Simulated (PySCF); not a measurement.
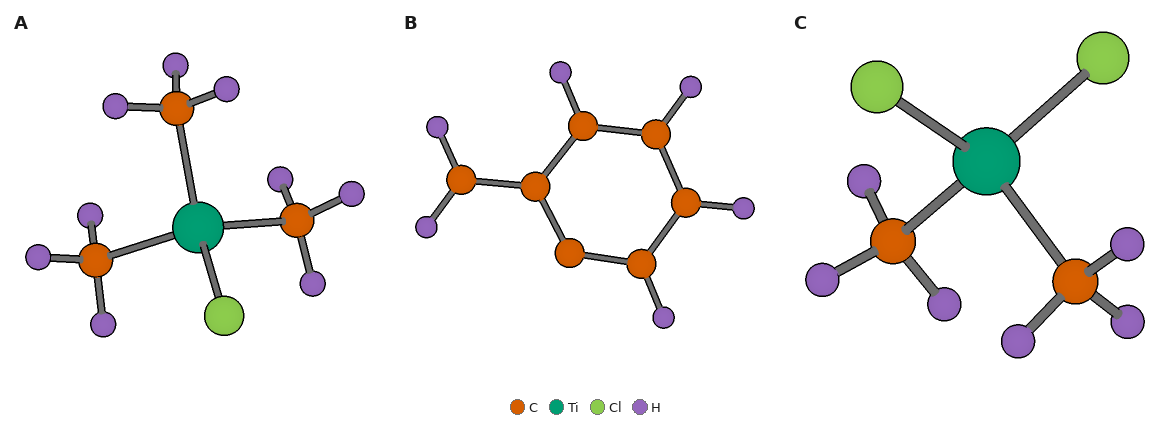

(Drawn from a calculation with PySCF.)

### Match each picture to its SMILES.
(1) [CH2]c1[c]cccc1
(2) [CH3][Ti]([CH3])([Cl])[Cl]
(3) [CH3][Ti]([CH3])([CH3])[Cl]

A is (3), B is (1), C is (2).

Time and hardware: 3 timed runs behind this (inputs of 11 to 14 atoms) needed 66 to 97 s of wall time each, on one thread of Arm Neoverse V1 or Arm Neoverse V2. The hosts were shared, so the times are rough.
